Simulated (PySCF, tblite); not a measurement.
# C₅H₁₄GeN₂: geometry, infrared bands and NMR shifts

Aim: predict the infrared bands and NMR shifts of C₅H₁₄GeN₂ (`[GeH3][NH]NC1CCCC1`).

The runs use tblite 0.8.0 and PySCF 2.14.0, with density-fitted response routines of our own; the level of theory stands in each step. All values are computed, except where a source is named. Atoms count from 0, in the outputs and in this text.

**1. The starting structure**

22 atoms, charge 0, multiplicity 1; geometry from: force field or distance geometry start.

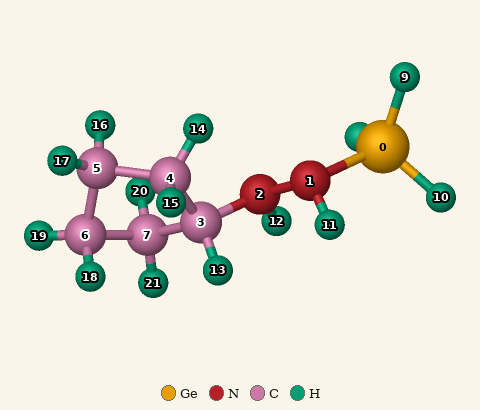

As it starts; germanium amber, nitrogen red, carbon pink, hydrogen teal, atoms numbered.

**2. Geometry optimisation with GFN2-xTB**

What the job is given:

```
{"job": {"kind": "relax", "xc": "GFN2-xTB", "basis": "xTB"}, "charge": 0, "multiplicity": 1}
Ge     3.551500     0.488100     0.358700
N      1.832300    -0.100300     0.881900
N      1.063100    -0.063900    -0.264300
C     -0.281600    -0.517800    -0.053300
C     -1.031400     0.281700     0.999300
C     -2.286000     0.771100     0.262100
C     -2.494400    -0.372200    -0.726600
C     -1.082200    -0.426100    -1.327700
H      3.487300     0.974600    -1.088900
H      4.003900     1.684000     1.231600
H      4.545700    -0.682100     0.419600
H      1.989400    -1.090500     1.231800
H      1.517700    -0.507400    -1.072800
H     -0.192000    -1.579400     0.308000
H     -0.382700     1.142800     1.325900
H     -1.320200    -0.363300     1.873400
H     -1.956700     1.704300    -0.241400
H     -3.146500     0.894800     0.937400
H     -2.679000    -1.315900    -0.158700
H     -3.244000    -0.152800    -1.478500
H     -0.947600     0.546200    -1.845500
H     -0.957000    -1.296800    -1.973600
```

Started as:

```bash
OMP_NUM_THREADS=1 python probes_run.py task.json out
```

This one command runs all jobs of the session in turn.

Standard output:

```text
step      E/eV     max force
  0    -695.63676    2.358
  1    -695.86017    1.045
  2    -695.97852    0.778
  3    -696.04130    0.574
  4    -696.07455    0.357
  5    -696.09495    0.294
  6    -696.11078    0.341
  7    -696.12597    0.313
  8    -696.13794    0.222
  9    -696.14740    0.194
 10    -696.15628    0.239
 11    -696.16549    0.210
 12    -696.17530    0.208
 13    -696.18518    0.211
 14    -696.19411    0.229
 15    -696.20121    0.208
 16    -696.20645    0.138
 17    -696.21060    0.124
 18    -696.21461    0.146
 19    -696.21916    0.192
 20    -696.22403    0.152
 21    -696.22818    0.106
 22    -696.23118    0.108
 23    -696.23360    0.102
 24    -696.23603    0.098
 25    -696.23854    0.096
 26    -696.24081    0.093
 27    -696.24273    0.095
 28    -696.24442    0.093
 29    -696.24597    0.090
 30    -696.24738    0.073
 31    -696.24876    0.077
 32    -696.25022    0.097
 33    -696.25172    0.088
 34    -696.25307    0.066
 35    -696.25429    0.072
 36    -696.25564    0.091
 37    -696.25737    0.114
 38    -696.25951    0.135
 39    -696.26192    0.129
 40    -696.26461    0.112
 41    -696.26779    0.128
 42    -696.27176    0.163
 43    -696.27653    0.192
 44    -696.28170    0.211
 45    -696.28757    0.219
 46    -696.29504    0.215
 47    -696.30300    0.190
 48    -696.30994    0.171
 49    -696.30631    0.330
 50    -696.31877    0.157
 51    -696.32257    0.170
 52    -696.33065    0.220
 53    -696.33541    0.216
 54    -696.34081    0.181
 55    -696.34676    0.125
 56    -696.34920    0.085
 57    -696.35056    0.111
 58    -696.35218    0.122
 59    -696.35375    0.090
 60    -696.35620    0.067
 61    -696.35730    0.066
 62    -696.35900    0.077
 63    -696.36044    0.090
 64    -696.36221    0.081
 65    -696.36375    0.093
 66    -696.36505    0.082
 67    -696.36619    0.085
 68    -696.36723    0.082
 69    -696.36820    0.053
 70    -696.36908    0.054
 71    -696.36966    0.056
 72    -696.37041    0.058
 73    -696.37104    0.051
 74    -696.37161    0.057
 75    -696.37220    0.062
 76    -696.37296    0.068
 77    -696.37378    0.073
 78    -696.37461    0.059
 79    -696.37547    0.066
 80    -696.37643    0.071
 81    -696.37770    0.080
 82    -696.37944    0.090
 83    -696.38150    0.120
 84    -696.38336    0.113
 85    -696.38558    0.111
 86    -696.38704    0.069
 87    -696.38794    0.059
 88    -696.38856    0.066
 89    -696.38925    0.062
 90    -696.38989    0.054
 91    -696.39055    0.048
 92    -696.39101    0.038
 93    -696.39130    0.035
 94    -696.39150    0.030
 95    -696.39170    0.030
 96    -696.39193    0.039
 97    -696.39215    0.037
 98    -696.39235    0.032
 99    -696.39252    0.036
100    -696.39267    0.037
101    -696.39288    0.037
102    -696.39317    0.036
103    -696.39357    0.049
104    -696.39410    0.060
105    -696.39475    0.060
106    -696.39550    0.075
107    -696.39650    0.079
108    -696.39766    0.069
109    -696.39855    0.063
110    -696.39924    0.077
111    -696.39992    0.062
112    -696.40072    0.058
113    -696.40221    0.069
114    -696.40295    0.058
115    -696.40397    0.070
116    -696.40493    0.082
117    -696.40621    0.078
118    -696.40743    0.066
119    -696.40847    0.096
120    -696.40925    0.095
121    -696.41012    0.068
122    -696.41089    0.055
123    -696.41163    0.070
124    -696.41221    0.061
125    -696.41295    0.060
126    -696.41374    0.071
127    -696.41446    0.057
128    -696.41498    0.049
129    -696.41541    0.044
130    -696.41580    0.043
131    -696.41613    0.035
132    -696.41633    0.029
133    -696.41644    0.021
134    -696.41651    0.018
135    -696.41659    0.015
136    -696.41666    0.014
137    -696.41670    0.012
138    -696.41674    0.010
139    -696.41677    0.012
140    -696.41682    0.013
141    -696.41687    0.016
142    -696.41692    0.019
143    -696.41698    0.020
144    -696.41705    0.019
145    -696.41715    0.020
146    -696.41727    0.021
147    -696.41740    0.026
148    -696.41755    0.034
149    -696.41774    0.034
150    -696.41800    0.034
151    -696.41833    0.037
152    -696.41866    0.032
153    -696.41892    0.038
154    -696.41910    0.030
155    -696.41923    0.023
156    -696.41934    0.023
157    -696.41943    0.020
158    -696.41951    0.025
159    -696.41957    0.019
160    -696.41962    0.014
161    -696.41965    0.010
162    -696.41968    0.010
```

Relaxation path: (not every step is listed)

```
step  energy from step 0 (eV)  largest force (eV/Å)
   0                   0.0000                2.3576
   1                  -0.2234                1.0453
   2                  -0.3418                0.7784
   3                  -0.4045                0.5742
   4                  -0.4378                0.3572
   5                  -0.4582                0.2941
   6                  -0.4740                0.3406
   7                  -0.4892                0.3131
   8                  -0.5012                0.2223
  22                  -0.5944                0.1077
  36                  -0.6189                0.0909
  50                  -0.6820                0.1572
  64                  -0.7255                0.0806
  78                  -0.7378                0.0592
  92                  -0.7543                0.0380
 106                  -0.7587                0.0750
 120                  -0.7725                0.0946
 134                  -0.7798                0.0183
 148                  -0.7808                0.0335
 157                  -0.7827                0.0195
 158                  -0.7827                0.0246
 159                  -0.7828                0.0189
 160                  -0.7829                0.0142
 161                  -0.7829                0.0103
 162                  -0.7829                0.0098
```

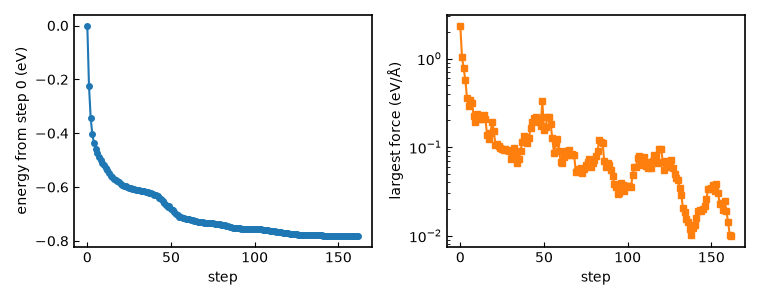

Energy and largest force along the relaxation.

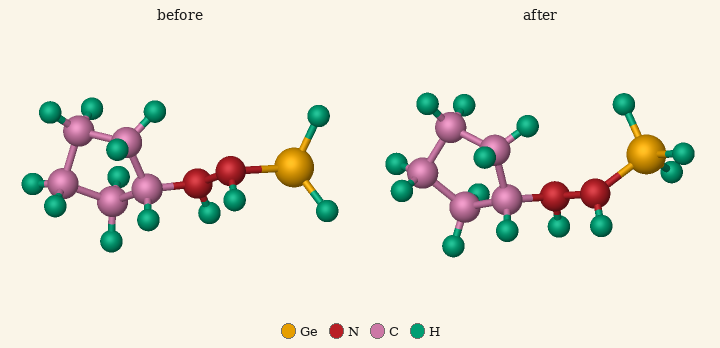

The geometry before (left) and after (right).

Close pairs (by a distance rule), those that changed most:

```
   bond  before (Å)  after (Å)  change (Å)
 Ge0–N1       1.891      1.808      -0.083
 Ge0–H9       1.548      1.489      -0.059
 N1–H11       1.062      1.017      -0.044
Ge0–H10       1.537      1.494      -0.043
  N1–N2       1.381      1.421      +0.041
 C4–H14       1.126      1.089      -0.038
 C4–H15       1.124      1.090      -0.034
  C3–C7       1.508      1.537      +0.029
```

The final coordinates are the input of the step that follows.

**3. Infrared spectrum with GFN2-xTB**

What the job is given:

```
{"job": {"kind": "ir", "xc": "GFN2-xTB", "basis": "xTB"}, "charge": 0, "multiplicity": 1}
Ge     3.312889     0.794869     0.491054
N      2.059310    -0.505312     0.407093
N      1.061941    -0.287645    -0.581965
C     -0.242138    -0.769909    -0.147930
C     -0.777912     0.099578     1.006305
C     -1.977248     0.856656     0.434182
C     -2.526432    -0.096211    -0.622720
C     -1.259522    -0.622487    -1.290873
H      4.124535     0.952904    -0.769735
H      2.560682     2.056161     0.736258
H      4.217548     0.436812     1.625083
H      2.299893    -1.485388     0.536781
H      1.313198    -0.749223    -1.458464
H     -0.171655    -1.823563     0.177343
H      0.006037     0.768655     1.356763
H     -1.087872    -0.531646     1.839061
H     -1.644857     1.778358    -0.044273
H     -2.713076     1.107830     1.196901
H     -3.065898    -0.915983    -0.144551
H     -3.196933     0.392330    -1.328327
H     -0.880270     0.120584    -1.994498
H     -1.422631    -1.557987    -1.825123
```

Standard output:

```text
mode    cm-1     km/mol
  1      29.9      0.08
  2      57.8      0.47
  3      77.1      0.68
  4     105.7      1.70
  5     182.8      7.14
  6     209.6      1.06
  7     261.0      1.02
  8     350.7     14.73
  9     417.5     44.47
 10     525.0    101.00
 11     549.9     42.49
 12     563.6      9.87
 13     570.5    100.22
 14     613.9     12.60
 15     699.5    141.79
 16     764.7    221.87
 17     809.7    172.90
 18     823.7     15.16
 19     853.2     55.92
 20     872.3     29.45
 21     875.0     91.34
 22     897.4     24.96
 23     964.4      3.15
 24     981.1      0.96
 25    1002.7     12.87
 26    1055.0      1.00
 27    1066.8      2.04
 28    1098.3      6.83
 29    1104.2      1.70
 30    1138.3      3.41
 31    1169.7      0.57
 32    1191.7      4.94
 33    1212.3      3.06
 34    1222.4      1.91
 35    1272.9      5.71
 36    1279.6      1.30
 37    1298.5      0.50
 38    1308.3      4.17
 39    1321.5      0.34
 40    1323.0      2.41
 41    1350.4     34.85
 42    1402.5      9.54
 43    1471.4      1.06
 44    1478.2      0.50
 45    1486.6      0.49
 46    1500.8      0.16
 47    1918.7    321.42
 48    2029.7    379.08
 49    2095.1    439.58
 50    2793.3     95.97
 51    2973.4      3.61
 52    2984.7     11.43
 53    2988.2     11.83
 54    2997.7     31.88
 55    3001.5    108.11
 56    3005.9     75.20
 57    3010.3     73.41
 58    3016.3     32.49
 59    3225.3     35.94
 60    3259.2     27.98
```

The strongest bands and the atoms that carry them (share of the mass-weighted mode):

```csv
cm⁻¹,km/mol,atoms
525,101.0,"H11 26 %, N1 16 %, H8 15 %, H10 11 %"
700,141.8,"N1 44 %, H11 21 %, Ge0 11 %, H10 10 %"
765,221.9,"H9 43 %, H10 38 %, H8 12 %"
810,172.9,"H10 50 %, H8 26 %, H9 16 %"
1919,321.4,H8 91 %
2030,379.1,"H10 70 %, H9 21 %"
2095,439.6,"H9 75 %, H10 23 %"
3002,108.1,"H16 37 %, H21 24 %, H15 21 %"
```

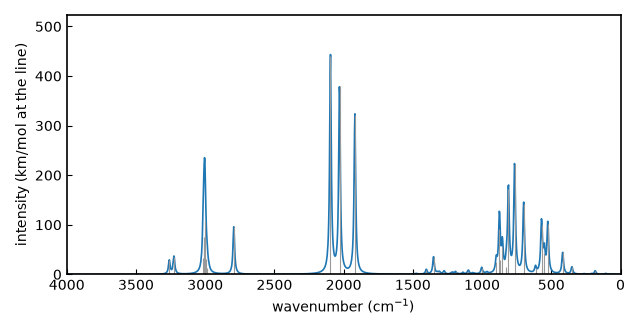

The infrared spectrum from these modes, unscaled. Lines are broadened to a width of 14 cm⁻¹ (Lorentzian).

**4. Shielding tensors: PBE0/pcSseg-1**

Settings changed since step 3:

```diff
@@ -1,2 +1,2 @@
-{"job": {"kind": "ir", "xc": "GFN2-xTB", "basis": "xTB"}, "charge": 0, "multiplicity": 1}
+{"job": {"kind": "nmr", "xc": "PBE0", "basis": "pcSseg-1"}, "charge": 0, "multiplicity": 1}
 Ge     3.312889     0.794869     0.491054
```

Level: GIAO PBE0/pcSseg-1 NMR shielding, non-relativistic, gas phase.

Standard output:

```text
coarse grid: 78168 points
cycle   1  E = -2384.4504748975  dE =  2.350e-01  |g| = 9.326e-01  |ddm| = 4.227e+00
cycle   2  E = -2384.4180472341  dE =  3.243e-02  |g| = 9.663e-01  |ddm| = 1.123e+00
cycle   3  E = -2384.5334842807  dE = -1.154e-01  |g| = 1.216e-01  |ddm| = 7.083e-01
cycle   4  E = -2384.5360988995  dE = -2.615e-03  |g| = 5.046e-02  |ddm| = 1.361e-01
cycle   5  E = -2384.5365758739  dE = -4.770e-04  |g| = 9.318e-03  |ddm| = 4.774e-02
cycle   6  E = -2384.5365931062  dE = -1.723e-05  |g| = 2.806e-03  |ddm| = 1.037e-02
cycle   7  E = -2384.5365947441  dE = -1.638e-06  |g| = 6.096e-04  |ddm| = 2.824e-03
final grid: 166272 points
cycle   8  E = -2384.5366207492  dE = -1.042e-07  |g| = 7.513e-04  |ddm| = 2.975e-03
cycle   9  E = -2384.5366206378  dE =  1.115e-07  |g| = 1.064e-03  |ddm| = 1.521e-03
cycle  10  E = -2384.5366208680  dE = -2.303e-07  |g| = 7.612e-05  |ddm| = 8.661e-04
cycle  11  E = -2384.5366208692  dE = -1.150e-09  |g| = 1.982e-05  |ddm| = 8.023e-05
cycle  12  E = -2384.5366208693  dE = -7.276e-11  |g| = 3.573e-06  |ddm| = 1.878e-05
converged SCF energy = -2384.5366208693

GIAO shielding tensors (ppm)
atom      isotropic    diamagn.    paramagn.     s11        s22        s33       span
  0 Ge    1471.268    2754.398   -1283.130   1320.909   1440.953   1651.943    331.034
  1 N      197.969     319.998    -122.030    139.257    159.016    295.633    156.376
  2 N      154.263     317.217    -162.953    112.863    147.205    202.722     89.859
  3 C      118.966     245.865    -126.899     93.823    113.058    150.016     56.193
  4 C      151.608     245.821     -94.214    129.870    153.586    171.367     41.497
  5 C      158.186     247.557     -89.371    135.163    166.032    173.363     38.201
  6 C      155.649     249.661     -94.012    128.885    165.632    172.430     43.545
  7 C      151.828     248.157     -96.329    125.941    158.340    171.203     45.263
  8 H       27.092      28.073      -0.981     20.031     22.350     38.897     18.866
  9 H       27.412      28.918      -1.506     19.907     24.693     37.635     17.729
 10 H       27.431      27.997      -0.566     20.670     22.481     39.140     18.470
 11 H       30.026      32.520      -2.494     20.957     29.707     39.415     18.457
 12 H       28.971      34.790      -5.819     19.072     32.546     35.296     16.224
 13 H       28.502      33.250      -4.748     25.154     27.598     32.755      7.601
 14 H       29.522      31.594      -2.071     23.684     29.287     35.596     11.913
 15 H       30.114      31.720      -1.606     25.073     28.703     36.565     11.492
 16 H       30.126      30.841      -0.715     25.591     28.391     36.395     10.804
 17 H       30.044      29.430       0.614     25.052     27.387     37.692     12.640
 18 H       30.301      30.358      -0.057     25.904     27.669     37.329     11.425
 19 H       29.922      29.005       0.917     25.089     26.876     37.800     12.711
 20 H       30.613      31.678      -1.064     25.705     30.510     35.625      9.921
 21 H       29.866      30.611      -0.744     24.986     28.131     36.481     11.495
```

Wall time 61 s (1 thread of Arm Neoverse V1, shared host); peak memory 0.97 GiB.

Shifts follow as δ = σ(reference) − σ, with reference shieldings (ppm) from runs at the same level and on the same kind of geometry: ¹H TMS 31.72, ¹³C TMS 186.9, ¹⁵N NH3 267.7, ⁷³Ge GeMe4 1331. The references are single molecules in the gas phase, so shifts against H2O, NH3, PH3, H3PO4 or CFCl3 are not on the usual liquid scales and can be off by tens of ppm. Atoms listed in one row are averaged.

```csv
atoms,environment,σ (ppm),δ (ppm)
C3,sp3 CH bonded to N,119.0,68.0
"C4, C7",sp3 CH2 in a ring,151.7,35.2
"C5, C6",sp3 CH2 in a ring,156.9,30.0
"H8, H9, H10",hydrogen on a germanium bonded to N,27.31,4.41
H13,hydrogen on an sp3 CH bonded to N,28.50,3.21
H12,"hydrogen on a nitrogen bonded to C, N",28.97,2.75
"H15, H21",hydrogen on an sp3 CH2 in a ring,29.99,1.73
"H16, H19",hydrogen on an sp3 CH2 in a ring,30.02,1.69
H11,"hydrogen on a nitrogen bonded to Ge, N",30.03,1.69
"H14, H20",hydrogen on an sp3 CH2 in a ring,30.07,1.65
"H17, H18",hydrogen on an sp3 CH2 in a ring,30.17,1.54
Ge0,"germanium bonded to N, 3 H",1471,-140
N2,"nitrogen bonded to C, N, H",154.3,113.5
N1,"nitrogen bonded to Ge, N, H",198.0,69.8
```

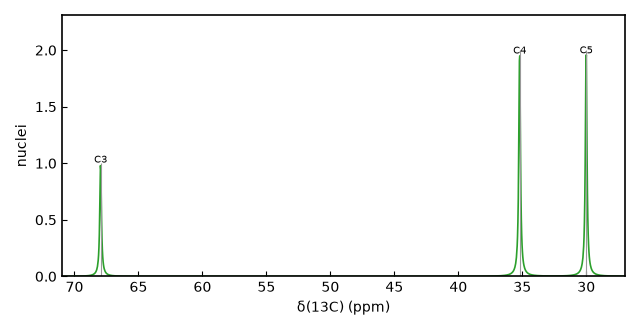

¹³C lines at the computed shifts, without couplings. Lines are broadened to a width of 0.15 ppm (Lorentzian).

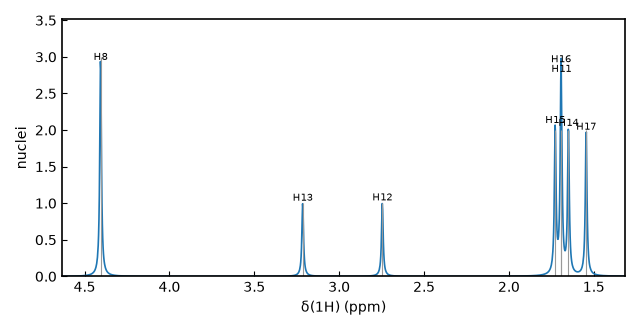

¹H lines at the computed shifts, without couplings. Lines are broadened to a width of 0.01 ppm (Lorentzian).

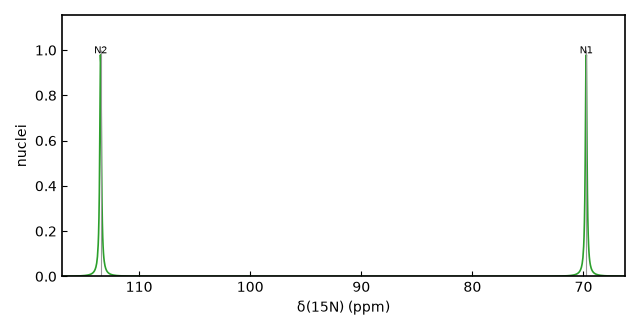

¹⁵N lines at the computed shifts, without couplings. Lines are broadened to a width of 0.17 ppm (Lorentzian).

The run also stored atomic charges by several schemes (e):

```
 atoms  Mulliken    IAO  Hirshfeld  ESP fit
   Ge0      0.49   0.64       0.34     0.36
    N1     -0.59  -0.57      -0.21    -0.57
    N2     -0.31  -0.32      -0.12    -0.47
    C3     -0.11   0.00       0.01     0.19
C4, C7     -0.15  -0.27      -0.08    -0.10
C5, C6     -0.23  -0.26      -0.07    -0.01
```

Hirshfeld charges:

Ge0 0.34; N1 -0.21; N2 -0.12; C3 0.01; C4 -0.08; C5 -0.07; C6 -0.07; C7 -0.08; H8 -0.09; H9 -0.07; H10 -0.07; H11 0.10; H12 0.10; H13 0.02; H14 0.03; H15 0.03; H16 0.04; H17 0.04; H18 0.04; H19 0.04; H20 0.04; H21 0.03

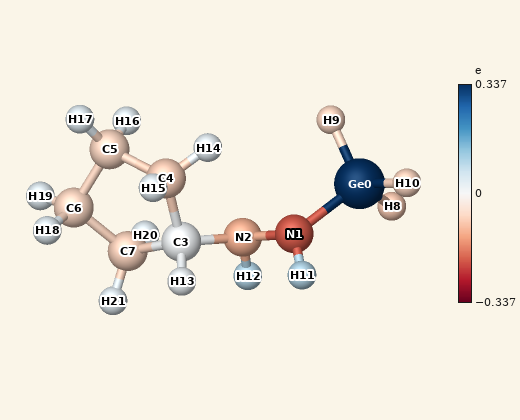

Hirshfeld charges, as colours on the atoms.

Mayer bond orders: Ge0–N1 0.85, N1–N2 0.96, N2–C3 0.92, C3–C4 1.00, C4–C5 1.04, C5–C6 1.03, C6–C7 1.05, C7–C3 1.00.

Ring of atoms C3, C4, C5, C6, C7: NICS(0) -4.9, NICS(1) -3.8, NICS(1)zz -3.1 ppm (means of both faces).

**5. What came out**

| quantity | value |
| --- | --- |
| strongest single infrared mode (GFN2-xTB) | 2095 cm⁻¹, 440 km/mol |
| zero-point energy (GFN2-xTB) | 114.5 kcal/mol |
| ¹³C shifts against TMS (PBE0/pcSseg-1, means over atoms taken as alike) | 68.0, 35.2, 30.0 ppm |
| ¹H shifts against TMS (PBE0/pcSseg-1, means over atoms taken as alike) | 4.41, 3.21, 2.75, 1.73, 1.69, 1.69, 1.65, 1.54 ppm |
| ⁷³Ge shifts against GeMe4 (PBE0/pcSseg-1) | -140 ppm |
| ¹⁵N shifts against NH3 (PBE0/pcSseg-1) | 113.5, 69.8 ppm |

What this shows: Over 162 steps the energy fell by 0.783 eV; of the close pairs, Ge0–N1 changed most, 1.891 to 1.808 Å. No mode is imaginary among the 60: a minimum at this level. The strongest single mode, at 2095 cm⁻¹, moves mainly H9. GFN2-xTB is a fitted tight-binding method: band positions and strengths are rough. Its intensities can rank the bands wrongly. C3 (sp3 CH bonded to N) lies farthest downfield among carbon, at 68.0 ppm; deshielded by the electronegative neighbour. At PBE0/pcSseg-1: Shielding is most anisotropic at Ge0 (span 331 ppm, paramagnetic term -1283 ppm). Spin-orbit coupling is left out, which matters for shieldings and couplings at and beside the heavy atoms.
